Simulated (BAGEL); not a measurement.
**C3H2NS (SMILES [c]1nccs1) at ROHF/cc-pVDZ (density fitting with qzvpp-jkfit)**

Aim: the vertical doublet–quartet gap of C3H2NS at ROHF/cc-pVDZ (density fitting with qzvpp-jkfit), from 2 runs. 

The calculation is run with BAGEL 1.2.2.

2 further runs of the same task are left out: 1 that didn't finish, 1 set aside as unsound or not needed.

## (1) The structure to begin with

C3H2NS has 7 atoms, charge 0, and is taken as a doublet. SMILES: `[c]1nccs1`. The shape is that of a GFN2-xTB optimisation.

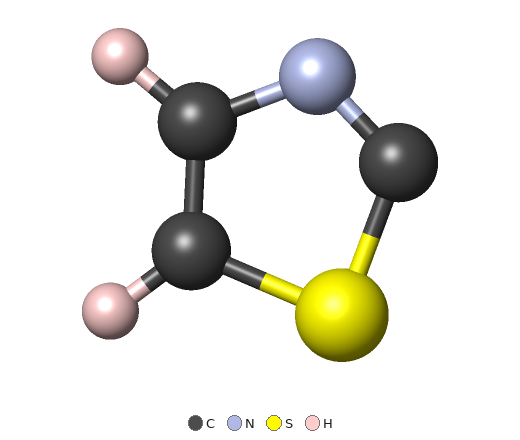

Viewed from a chosen angle; carbon dark grey, nitrogen light blue, sulfur yellow, hydrogen pink.

## (2) A single-point energy at ROHF/cc-pVDZ (density fitting with qzvpp-jkfit)

Input file input.json:

```json
{ "bagel" : [

{
  "title" : "molecule",
  "basis" : "cc-pvdz.json",
  "df_basis" : "qzvpp-jkfit",
  "angstrom" : true,
  "geometry" : [
    { "atom" : "C", "xyz" : [      -1.212040,      -1.205740,       0.023600 ] },
    { "atom" : "N", "xyz" : [      -0.627470,      -0.734360,       1.026400 ] },
    { "atom" : "C", "xyz" : [       0.298040,       0.217750,       0.712700 ] },
    { "atom" : "C", "xyz" : [       0.387910,       0.452860,      -0.621140 ] },
    { "atom" : "S", "xyz" : [      -0.730070,      -0.562760,      -1.490960 ] },
    { "atom" : "H", "xyz" : [       0.861540,       0.692520,       1.494310 ] },
    { "atom" : "H", "xyz" : [       1.022090,       1.139740,      -1.144910 ] }
  ]
},

{
  "title" : "rohf",
  "nopen" : 1
},

{
  "title" : "print",
  "file" : "orbitals.molden",
  "orbitals" : true
}

]}
```

The basis set cc-pVDZ is read from a file made from the Basis Set Exchange's data (not shown).

On the command line:

```
$ BAGEL_NUM_THREADS=1 BAGEL input.json > input.out
```

What it wrote:

```text
* using 1 threads per process

  ===============================================================
  ===============================================================

  *** Geometry ***

  { "atom" : "C", "xyz" : [     -2.290424,     -2.278518,      0.044598 ] },
  { "atom" : "N", "xyz" : [     -1.185746,     -1.387739,      1.939615 ] },
  { "atom" : "C", "xyz" : [      0.563214,      0.411488,      1.346808 ] },
  { "atom" : "C", "xyz" : [      0.733044,      0.855781,     -1.173784 ] },
  { "atom" : "S", "xyz" : [     -1.379632,     -1.063462,     -2.817506 ] },
  { "atom" : "H", "xyz" : [      1.628075,      1.308673,      2.823837 ] },
  { "atom" : "H", "xyz" : [      1.931470,      2.153796,     -2.163566 ] },

  Number of auxiliary basis functions:      466

  Since a DF basis is specified, we compute 2- and 3-index integrals:
    o Being stored without compression. Storage requirement is 0.026 GB

  Number of basis functions:       84
  Number of electrons      :       43

    * METHOD: MOLECULE                             0.18

  *** Open-shell HF ***

  === Nuclear Repulsion ===
   196.2534571689

      * DIIS with orbital gradients will be used.

  === ROHF iteration (cc-pvdz.json) ===
      0       -566.45727781          0.03150284           0.10
      1       -566.55251756          0.02743633           0.10
      2       -566.58897641          0.02195419           0.11
      3       -566.66224268          0.00214945           0.10
      4       -566.66399799          0.00105671           0.10
      5       -566.66475264          0.00052276           0.11
      6       -566.66505912          0.00020307           0.11
      7       -566.66521617          0.00008518           0.11
      8       -566.66526716          0.00004781           0.11
      9       -566.66527404          0.00002020           0.11
     10       -566.66528090          0.00001049           0.11
     11       -566.66528063          0.00000426           0.11
     12       -566.66528191          0.00000214           0.11
     13       -566.66528186          0.00000097           0.11
     14       -566.66528208          0.00000050           0.11
     15       -566.66528207          0.00000025           0.11
     16       -566.66528206          0.00000015           0.11
     17       -566.66528207          0.00000007           0.11
     18       -566.66528207          0.00000003           0.11
     19       -566.66528205          0.00000002           0.11
     20       -566.66528205          0.00000001           0.11
    * SCF iteration converged.

    * S^2 (ROHF) is 0.7500

    * Permanent dipole moment:
           (   -0.424456,    -0.473033,     0.475697) a.u.

    * METHOD: ROHF                                 2.45

    * METHOD: PRINT                                0.01

  ===============================================================
```

Wall time 2.8 s (1 thread of Arm Neoverse V2, shared host); peak memory 0.11 GiB.

## (3) The quartet

Input file hf.json:

```json
{ "bagel": [

{
  "title": "molecule",
  "basis": "cc-pvdz.json",
  "df_basis": "qzvpp-jkfit",
  "angstrom": true,
  "geometry": [
    { "atom": "C", "xyz": [      -1.212040,      -1.205740,       0.023600 ] },
    { "atom": "N", "xyz": [      -0.627470,      -0.734360,       1.026400 ] },
    { "atom": "C", "xyz": [       0.298040,       0.217750,       0.712700 ] },
    { "atom": "C", "xyz": [       0.387910,       0.452860,      -0.621140 ] },
    { "atom": "S", "xyz": [      -0.730070,      -0.562760,      -1.490960 ] },
    { "atom": "H", "xyz": [       0.861540,       0.692520,       1.494310 ] },
    { "atom": "H", "xyz": [       1.022090,       1.139740,      -1.144910 ] }
  ]
},

{ "title": "rohf", "nopen": 3 },

{ "title": "print", "file": "orbitals.molden", "orbitals": true }

]}
```

The basis set cc-pVDZ is read from a file made from the Basis Set Exchange's data (not shown).

On the command line:

```
$ BAGEL_NUM_THREADS=1 BAGEL hf.json > hf.out
```

What it wrote:

```text
* using 1 threads per process

  ===============================================================
  ===============================================================

  *** Geometry ***

  { "atom" : "C", "xyz" : [     -2.290424,     -2.278518,      0.044598 ] },
  { "atom" : "N", "xyz" : [     -1.185746,     -1.387739,      1.939615 ] },
  { "atom" : "C", "xyz" : [      0.563214,      0.411488,      1.346808 ] },
  { "atom" : "C", "xyz" : [      0.733044,      0.855781,     -1.173784 ] },
  { "atom" : "S", "xyz" : [     -1.379632,     -1.063462,     -2.817506 ] },
  { "atom" : "H", "xyz" : [      1.628075,      1.308673,      2.823837 ] },
  { "atom" : "H", "xyz" : [      1.931470,      2.153796,     -2.163566 ] },

  Number of auxiliary basis functions:      466

  Since a DF basis is specified, we compute 2- and 3-index integrals:
    o Being stored without compression. Storage requirement is 0.026 GB

  Number of basis functions:       84
  Number of electrons      :       43

    * METHOD: MOLECULE                             0.18

  *** Open-shell HF ***

  === Nuclear Repulsion ===
   196.2534571689

      * DIIS with orbital gradients will be used.

  === ROHF iteration (cc-pvdz.json) ===
      0       -566.29963440          0.03113108           0.11
      1       -566.40892685          0.02598981           0.11
      2       -566.45039923          0.02049348           0.11
      3       -566.52183233          0.00320364           0.11
      4       -566.52663113          0.00209629           0.11
      5       -566.53050830          0.00128749           0.11
      6       -566.53330192          0.00070614           0.11
      7       -566.53432854          0.00053646           0.11
      8       -566.53475854          0.00047906           0.10
      9       -566.53513357          0.00047721           0.11
     10       -566.53543187          0.00044699           0.11
     11       -566.53601223          0.00049095           0.11
     12       -566.53598415          0.00047002           0.11
     13       -566.53558414          0.00046479           0.11
     14       -566.53548119          0.00046211           0.11
     15       -566.53544879          0.00045684           0.11
     16       -566.53506184          0.00042317           0.11
     17       -566.53421081          0.00041185           0.12
     18       -566.53067461          0.00062094           0.11
     19       -566.53327423          0.00049293           0.11
     20       -566.53488229          0.00038165           0.11
     21       -566.53530562          0.00046616           0.11
     22       -566.53368372          0.00044658           0.11
     23       -566.53312817          0.00039225           0.11
     24       -566.53225351          0.00041421           0.11
     25       -566.53363034          0.00041836           0.11
     26       -566.53432566          0.00049632           0.11
     27       -566.53484238          0.00040975           0.11
     28       -566.53577049          0.00048558           0.11
     29       -566.53235130          0.00049654           0.11
     30       -566.53309632          0.00032138           0.11
     31       -566.53096886          0.00044181           0.12
     32       -566.53175566          0.00058758           0.11
     33       -566.53317572          0.00035066           0.11
     34       -566.53388793          0.00041076           0.12
     35       -566.53039456          0.00054372           0.11
     36       -566.53070855          0.00063577           0.11
     37       -566.53326135          0.00037114           0.11
     38       -566.53259115          0.00037013           0.11
     39       -566.53374856          0.00043061           0.11
     40       -566.53360367          0.00036220           0.11
     41       -566.53334978          0.00037860           0.11
     42       -566.53258460          0.00035658           0.11
     43       -566.52972657          0.00060766           0.11
     44       -566.53318822          0.00049403           0.11
     45       -566.53393562          0.00035503           0.11
     46       -566.53470262          0.00052063           0.11
     47       -566.53534304          0.00050465           0.11
     48       -566.53560614          0.00062638           0.11
     49       -566.53102874          0.00052756           0.11
     50       -566.53237178          0.00032840           0.11
     51       -566.52893149          0.00080270           0.11
     52       -566.53317852          0.00044036           0.11
     53       -566.53386918          0.00037566           0.11
     54       -566.53393174          0.00036881           0.11
     55       -566.53474497          0.00059104           0.11
     56       -566.53615901          0.00055869           0.10
     57       -566.53079621          0.00060983           0.11
     58       -566.53090859          0.00065437           0.11
     59       -566.53259862          0.00072604           0.10
     60       -566.53597607          0.00047017           0.10
     61       -566.53631734          0.00056228           0.11
     62       -566.53797076          0.00044661           0.11
     63       -566.53824265          0.00025639           0.10
     64       -566.53807714          0.00024870           0.10
     65       -566.53765988          0.00018242           0.11
     66       -566.53839695          0.00006062           0.11
     67       -566.53825906          0.00003459           0.11
     68       -566.53828317          0.00001828           0.10
     69       -566.53827162          0.00000794           0.11
     70       -566.53828943          0.00000794           0.11
     71       -566.53829141          0.00000520           0.11
     72       -566.53829179          0.00000237           0.11
     73       -566.53828723          0.00000129           0.11
     74       -566.53828720          0.00000089           0.11
     75       -566.53828812          0.00000036           0.10
     76       -566.53828799          0.00000008           0.10
     77       -566.53828791          0.00000003           0.10
     78       -566.53828785          0.00000002           0.10
     79       -566.53828786          0.00000001           0.10
     80       -566.53828787          0.00000001           0.10
    * SCF iteration converged.

    * S^2 (ROHF) is 3.7500

    * Permanent dipole moment:
           (   -0.760732,    -0.767983,     0.118428) a.u.

    * METHOD: ROHF                                 8.97

    * METHOD: PRINT                                0.01

  ===============================================================
```

Run time: 9.6 s. Hardware: 1 thread of Arm Neoverse V2, shared host; peak memory 0.11 GiB.

## (4) Summary of results

At ROHF/cc-pVDZ (density fitting with qzvpp-jkfit):

```
                                        quantity          value
                           doublet: total energy  -566.66528 Eh
                          doublet: dipole moment         2.02 D
                                   doublet: ⟨S²⟩          0.750
                           quartet: total energy  -566.53829 Eh
                          quartet: dipole moment         2.76 D
                                   quartet: ⟨S²⟩          3.750
vertical energy of the quartet above the doublet       3.456 eV
```

**Reading.** At this shape the quartet lies 3.46 eV (333 kJ/mol) above the doublet.
